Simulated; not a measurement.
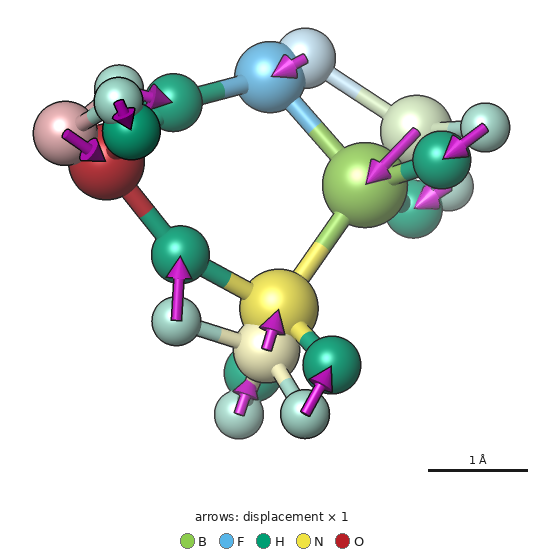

This is a relaxation of BNH₇OF. The starting structure is drawn faded, the final one solid; purple arrows show the displacements, at their true length. The two geometries are superimposed by the best rigid fit.

The picture is a ball-and-stick view, seen at a tilt.

The run was meant to prepare an end point of a later path (reaction) calculation, from a guessed geometry; whether the relaxed structure still is that end point isn't judged here.

The calculation used RKS PBE0/STO-3G.

Input
```yaml
crystal:
  periodic: [false, false, false]
  atoms:
    - { symbol: B, position_ang: [-1.023808, -0.623805, -1.477411] }
    - { symbol: F, position_ang: [-0.974226, 0.71826, -1.340332] }
    - { symbol: H, position_ang: [-0.150803, -1.169217, -2.053713] }
    - { symbol: H, position_ang: [-1.995282, -1.196318, -1.136893] }
    - { symbol: H, position_ang: [0.61797, -0.00262, 1.385236] }
    - { symbol: "N", position_ang: [0.143735, -0.878874, 1.083753] }
    - { symbol: H, position_ang: [0.254258, 1.945197, -0.032733] }
    - { symbol: O, position_ang: [1.045408, 2.059643, 0.569339] }
    - { symbol: H, position_ang: [0.870557, -1.618509, 1.257111] }
    - { symbol: H, position_ang: [-0.551914, -1.051905, 1.853347] }
    - { symbol: H, position_ang: [1.764205, 1.818246, -0.107703] }
basis:
  gaussian: { orbitals: STO-3G }
hamiltonian:
  xc: pbe0
relax:
  f_tol: 0.03
  max_steps: 50
```

Command:
```bash
dft run input.yaml --threads 1 --pin off --max-ram 2048MiB --backend cpu --events-out ev --progress --plain --runs-dir out
```

Q: What happened in the run?

A: B1 moves most after the best rigid fit: 0.80 Å. Largest moves by element: B 0.80 Å, H 0.68 Å, O 0.56 Å, N 0.45 Å, F 0.43 Å. Near-neighbour distances that change, for instance: B1–N6 2.826 → 1.612 Å, H5–O8 2.259 → 1.222 Å, F2–H7 2.174 → 1.243 Å, H5–N6 1.041 → 1.234 Å. New bonds form: B1–N6 (2.83 → 1.61 Å), H5–O8 (2.26 → 1.22 Å). Among the angles between lasting bonds that change: H5–N6–H9 103.3° → 113.8°, F2–B1–H3 118.8° → 110.0°, H5–N6–H10 103.2° → 111.0°. After 12 accepted moves (13 points after the start) the energy has fallen by 69.5 kcal/mol. The largest force component goes from 1.7 to 0.013 eV/Å. The line search rejected the trial step at point 7 of the run, counted from 0. Cost: 47 s on 1 thread of Arm Neoverse N1, on a shared host, peak memory 0.15 GiB.

Limits of the set-up: STO-3G is a minimal basis, so the numbers are rough.
